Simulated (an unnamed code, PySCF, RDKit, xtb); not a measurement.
# CH3AlClMg−: a search for the lowest isomer, part 3 of 3

Given the formula CH3AlClMg− (charge -1) and nothing else, which arrangement of the atoms is the most stable in the gas at 298.15 K, and what are its properties?

xtb, the unnamed code and PySCF; isolated molecules. The steps go on from the part before.

## Step 15: Frequencies after a tight-binding relaxation (GFN2-xTB)

Contents of start.xyz:

```xyz
7
c135a
C      2.591088     0.616816     0.868121
Al     4.304837     1.034903     0.155110
Cl     2.326857    -3.017415    -0.139822
Mg     1.541649    -0.816664    -0.436029
H      2.568686    -0.006380     1.786404
H      1.851630     1.438041     0.954976
H      0.184609    -0.457324    -1.505944
```

Started as:

```bash
$ xtb start.xyz --gfn 2 --ohess tight --chrg -1
```

Output (excerpt; [...] marks lines left out):

```text
[...]
         ::                     SUMMARY                     ::
         :::::::::::::::::::::::::::::::::::::::::::::::::::::
         :: total energy             -10.014254135629 Eh    ::
         :: gradient norm              0.000299561458 Eh/a0 ::
         :: HOMO-LUMO gap              2.510849145107 eV    ::
         ::.................................................::
         :: SCC energy               -10.065837909807 Eh    ::
         :: -> isotropic ES            0.179529131384 Eh    ::
         :: -> anisotropic ES          0.003263647081 Eh    ::
         :: -> anisotropic XC         -0.007796153579 Eh    ::
         :: -> dispersion             -0.005937544534 Eh    ::
         :: repulsion energy           0.051583774178 Eh    ::
         :: add. restraining           0.000000000000 Eh    ::
         :: total charge              -1.000000000000 e     ::
         :::::::::::::::::::::::::::::::::::::::::::::::::::::
[...]
          | TOTAL ENERGY              -10.014254135632 Eh   |
          | TOTAL ENTHALPY             -9.979111856095 Eh   |
          | TOTAL FREE ENERGY         -10.020050819122 Eh   |
          | GRADIENT NORM               0.000299379333 Eh/α |
[...]
```

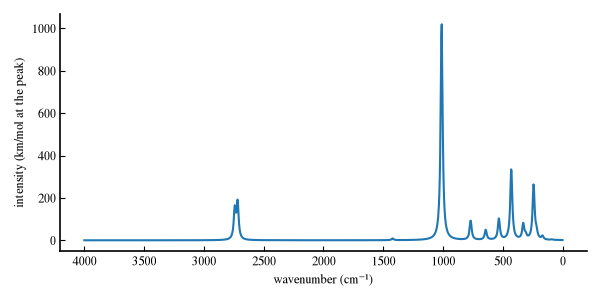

Harmonic infrared spectrum, unscaled, lines broadened by 10 cm⁻¹.

## Step 16: Electronic excitations (TD-B3LYP/def2-SVPD)

An in-house driver calls PySCF's response routines at TD-B3LYP/def2-SVPD; it has no typed input.

Output:

```text
coarse grid: 7824 points
cycle   1  E = -942.2146767105  dE = -8.131e-02  |g| = 6.739e-01  |ddm| = 2.743e+00
cycle   2  E = -941.7853023264  dE =  4.294e-01  |g| = 1.228e+00  |ddm| = 4.467e+00
cycle   3  E = -942.3512015089  dE = -5.659e-01  |g| = 1.705e-01  |ddm| = 3.818e+00
cycle   4  E = -942.3614640501  dE = -1.026e-02  |g| = 6.837e-02  |ddm| = 3.925e-01
cycle   5  E = -942.3627953932  dE = -1.331e-03  |g| = 1.066e-02  |ddm| = 1.071e-01
cycle   6  E = -942.3628452551  dE = -4.986e-05  |g| = 2.838e-03  |ddm| = 2.960e-02
cycle   7  E = -942.3628481591  dE = -2.904e-06  |g| = 3.858e-04  |ddm| = 6.613e-03
final grid: 62496 points
cycle   8  E = -942.4668662324  dE = -8.259e-06  |g| = 2.792e-03  |ddm| = 2.662e-02
cycle   9  E = -942.4668625662  dE =  3.666e-06  |g| = 4.430e-03  |ddm| = 9.152e-03
cycle  10  E = -942.4668683162  dE = -5.750e-06  |g| = 5.166e-04  |ddm| = 6.458e-03
cycle  11  E = -942.4668684036  dE = -8.735e-08  |g| = 9.412e-05  |ddm| = 9.535e-04
cycle  12  E = -942.4668684062  dE = -2.608e-09  |g| = 1.902e-05  |ddm| = 1.851e-04
cycle  13  E = -942.4668684063  dE = -1.239e-10  |g| = 6.961e-06  |ddm| = 4.495e-05
converged SCF energy = -942.4668684063

Static polarisability (au): isotropic 126.035, principal 110.530 117.782 149.794

Singlet excitations
state   eV       nm        f      main configurations
  1   2.7860    445.0   0.04126   H->L 0.94
  2   3.1584    392.6   0.04650   H->L+1 0.97
  3   3.7300    332.4   0.05966   H-1->L 0.93
  4   4.0099    309.2   0.07195   H->L+2 0.94
  5   4.0923    303.0   0.07306   H-1->L+1 0.78, H->L+3 0.14
  6   4.2911    288.9   0.01615   H->L+3 0.63, H->L+4 0.20, H-1->L+1 0.10
  7   4.3633    284.2   0.01548   H->L+4 0.70, H->L+3 0.20
  8   4.5206    274.3   0.05954   H->L+5 0.56, H-2->L 0.29, H->L+4 0.09

Triplet excitations (Tamm-Dancoff, eV): 1.8995 2.2165 3.2741
```

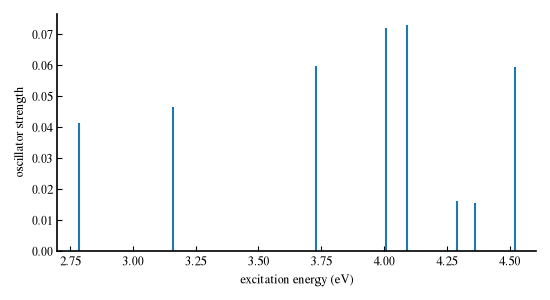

Vertical excitations as sticks.

The roots found:

| excited state | energy (eV) | strength |
| --- | --- | --- |
| 1 | 2.786 | 0.0413 |
| 2 | 3.158 | 0.0465 |
| 3 | 3.730 | 0.0597 |
| 4 | 4.010 | 0.0720 |
| 5 | 4.092 | 0.0731 |
| 6 | 4.291 | 0.0162 |
| 7 | 4.363 | 0.0155 |
| 8 | 4.521 | 0.0595 |

## Step 17: NMR shieldings (GIAO PBE0/pcSseg-1)

An in-house driver calls PySCF's response routines at GIAO PBE0/pcSseg-1; it has no typed input.

Output:

```text
coarse grid: 7824 points
cycle   1  E = -942.0893185827  dE = -7.708e-02  |g| = 6.388e-01  |ddm| = 2.377e+00
cycle   2  E = -941.8644752663  dE =  2.248e-01  |g| = 1.005e+00  |ddm| = 1.812e+00
cycle   3  E = -942.2092960248  dE = -3.448e-01  |g| = 1.538e-01  |ddm| = 1.287e+00
cycle   4  E = -942.2169546912  dE = -7.659e-03  |g| = 4.298e-02  |ddm| = 2.518e-01
cycle   5  E = -942.2173239348  dE = -3.692e-04  |g| = 5.676e-03  |ddm| = 5.089e-02
cycle   6  E = -942.2173364103  dE = -1.248e-05  |g| = 1.898e-03  |ddm| = 1.327e-02
cycle   7  E = -942.2173373938  dE = -9.835e-07  |g| = 2.896e-04  |ddm| = 2.810e-03
final grid: 62496 points
cycle   8  E = -942.2404495705  dE = -1.190e-05  |g| = 5.399e-03  |ddm| = 1.003e-02
cycle   9  E = -942.2404419784  dE =  7.592e-06  |g| = 7.034e-03  |ddm| = 9.938e-03
cycle  10  E = -942.2404551401  dE = -1.316e-05  |g| = 1.153e-03  |ddm| = 7.138e-03
cycle  11  E = -942.2404554973  dE = -3.571e-07  |g| = 1.325e-04  |ddm| = 1.295e-03
cycle  12  E = -942.2404555021  dE = -4.868e-09  |g| = 3.037e-05  |ddm| = 1.955e-04
cycle  13  E = -942.2404555024  dE = -2.321e-10  |g| = 7.099e-06  |ddm| = 3.865e-05
converged SCF energy = -942.2404555024

GIAO shielding tensors (ppm)
atom      isotropic    diamagn.    paramagn.     s11        s22        s33       span
  0 C       95.369     256.774    -161.405    -67.350    131.737    221.721    289.071
  1 Al      86.412     793.372    -706.960   -284.142   -162.428    705.805    989.947
  2 Cl    1000.762    1150.286    -149.524    876.818   1046.083   1079.385    202.567
  3 Mg     445.954     712.178    -266.224    394.714    424.869    518.279    123.565
  4 H       28.944      31.670      -2.725     21.389     31.010     34.434     13.046
  5 H       29.034      32.367      -3.333     22.357     30.978     33.767     11.410
  6 H       26.701      28.489      -1.788     23.900     24.595     31.609      7.709
```

Isotropic shieldings (absolute, not shifts):

| atoms | shielding (ppm) |
| --- | --- |
| C1 | 95.4 |
| Al2 | 86.4 |
| Cl3 | 1000.8 |
| Mg4 | 446.0 |
| H5 | 28.94 |
| H6 | 29.03 |
| H7 | 26.70 |

## Step 18: One electron fewer at the same geometry (PBE0/def2-TZVPD)

Contents of input.yaml:

```yaml
crystal:
  periodic: [false, false, false]
  atoms:
    - {symbol: C, position_ang: [2.591088, 0.616816, 0.868121]}
    - {symbol: Al, position_ang: [4.304837, 1.034903, 0.155110]}
    - {symbol: Cl, position_ang: [2.326857, -3.017415, -0.139822]}
    - {symbol: Mg, position_ang: [1.541649, -0.816664, -0.436029]}
    - {symbol: H, position_ang: [2.568686, -0.006380, 1.786404]}
    - {symbol: H, position_ang: [1.851630, 1.438041, 0.954976]}
    - {symbol: H, position_ang: [0.184609, -0.457324, -1.505944]}
basis:
  gaussian:
    orbitals: def2-TZVPD
total_charge: 0
magnetization:
  spin_polarized: true
  initial_magnetization: 1
hamiltonian:
  xc: {name: PBE0}
```

Started as:

```bash
$ dft run input.yaml --threads 2 --pin off --max-ram 4350MiB --events-out events.jsonl --progress --plain --runs-dir runs
```

Output (excerpt; [...] marks lines left out):

```text
Warning: RAYON_NUM_THREADS=2 ignored (pool sized by the plan → 2); use --threads N
[... 2 set-up lines as earlier in the session ...]
[...]
1237 factors; their error is unknown
[...]
mean field -25638.65447387 eV, -942.2031734106 hartree, gradient 2.9e-5 eV, S^2 0.776081; 2 other end points of the search recorded, 0 dependent functions left out
reference -25638.65452022 eV, -942.2031751138 hartree; 26, 25 occupied and 162, 163 virtual orbitals, 1237 factors
Total energy: -25638.65452022 eV, -942.2031751138 hartree
```

Run time: 9.3 s. Hardware: 2 threads of Arm Neoverse V2, shared host; peak memory 0.63 GiB.

Difference from the parent: 3.33 eV.

## Step 19: The triplet at the same geometry (PBE0/def2-TZVPD)

input.yaml: that of step 18 with these lines changed.

```diff
@@ -13,7 +13,7 @@
     orbitals: def2-TZVPD
-total_charge: 0
+total_charge: -1
 magnetization:
   spin_polarized: true
-  initial_magnetization: 1
+  initial_magnetization: 2
 hamiltonian:
-  xc: {name: PBE0}
+  xc: pbe0
```

Started as:

```bash
$ dft run input.yaml --threads 2 --pin off --max-ram 4350MiB --events-out events.jsonl --progress --plain --runs-dir runs
```

Output (excerpt; [...] marks lines left out):

```text
Warning: RAYON_NUM_THREADS=2 ignored (pool sized by the plan → 2); use --threads N
[... 2 set-up lines as earlier in the session ...]
[...]
1237 factors; their error is unknown
[...]
mean field -25640.23608251 eV, -942.2612964559 hartree, gradient 1.3e-5 eV, S^2 2.005537; 4 other end points of the search recorded, 0 dependent functions left out
reference -25640.23613121 eV, -942.2612982456 hartree; 27, 25 occupied and 161, 163 virtual orbitals, 1237 factors
Total energy: -25640.23613121 eV, -942.2612982456 hartree
```

Wall time 11 s (2 threads of Arm Neoverse V2, shared host); peak memory 0.63 GiB.

It lies 1.74 eV above the singlet.

## Step 20: Stability of the closed-shell solution (PBE0/def2-SVP)

Contents of run.py:

```python
from pyscf import gto, dft

mol = gto.M(
    atom='''
C      2.591088     0.616816     0.868121
Al     4.304837     1.034903     0.155110
Cl     2.326857    -3.017415    -0.139822
Mg     1.541649    -0.816664    -0.436029
H      2.568686    -0.006380     1.786404
H      1.851630     1.438041     0.954976
H      0.184609    -0.457324    -1.505944
''',
    spin=0,
    max_memory=3100,
    basis='def2-svp',
    verbose=3,
    charge=-1,
)

mf = dft.RKS(mol, xc='pbe0')
mf = mf.density_fit(auxbasis='def2-universal-jkfit')
mf.grids.level = 3
mf.max_cycle = 100
mf.kernel()
if not mf.converged:
    mf = mf.newton().run(mf.mo_coeff, mf.mo_occ)

energy = mf.e_tot
print('Final energy', energy)
mo_i, mo_e, stable_i, stable_e = mf.stability(internal=True, external=True, return_status=True)
print('stable: internal', stable_i, 'external', stable_e)
```

Started as:

```bash
$ OMP_NUM_THREADS=2 python run.py
```

Output:

```text
converged SCF energy = -941.963661978895
Final energy -941.9636619788953
<class 'pyscf.df.df_jk.DFRKS'> wavefunction is stable in the internal stability analysis
<class 'pyscf.df.df_jk.DFRKS'> wavefunction is stable in the real -> complex stability analysis
<class 'pyscf.df.df_jk.DFRKS'> wavefunction is stable in the RHF/RKS -> UHF/UKS stability analysis
stable: internal True external True
```

## Step 21: What came out

What follows sums up all 3 parts.

| quantity | value |
| --- | --- |
| lowest structure found | [Al][CH2][MgH][Cl] ‡, singlet, C1 |
| next finalist | [CH3][Al][Mg][Cl] ‡, singlet, 5.9 kcal/mol higher in G |
| share at equilibrium, among the finalists | 100.0 % |
| funnel | 112 starts, 61 minima at GFN2-xTB, 20 screening runs, 5 rescued, 6 relaxed, 3 ranked |
| harmonic wavenumbers, lowest and highest (PBE0-D3(BJ)/def2-SVPD) | 23 and 3082 cm⁻¹ |
| rotational constants, same geometry | 0.2047, 0.04645, 0.04066 cm⁻¹ |
| HOMO energy (PBE0/def2-TZVPD) | -1.68 eV |
| LUMO energy (PBE0/def2-TZVPD) | 2.16 eV |
| HOMO–LUMO gap (to an unbound level, set by the basis) (PBE0/def2-TZVPD) | 3.84 eV |
| lowest excitation (TD-B3LYP/def2-SVPD) | 2.79 eV (f = 0.041) |
| strongest of the states computed, same level | 4.09 eV (f = 0.073) |
| lowest triplet excitation, same level, Tamm-Dancoff | 1.90 eV |
| vertical detachment energy | 3.33 eV |
| vertical triplet less singlet | +1.74 eV |

**Reading.** `[Al][CH2][MgH][Cl]` ‡ comes out lowest. Among the finalists first place is clear (5.9 kcal/mol); structures outside the list aren't covered. HF/def2-SVPD and MP2/def2-SVPD already put its bonding pattern lowest among the structures in one piece; PBE0-D3(BJ)/def2-SVPD favours the singlet [CH3][Al][Mg][Cl] ‡. 8 minima inside the window were never screened. In an anion, excitations above the detachment energy lie in the continuum and hang on the basis, so they needn't be bound states. The search is not exhaustive (a finite list of starts, one conformer a finalist), so a lower isomer can't be ruled out. Patterns outside the rules of the enumeration were met only by chance.

‡ marks the bonded skeleton alone, with all bonds drawn single: no Lewis structure was assigned that passes a check against the bond lengths.
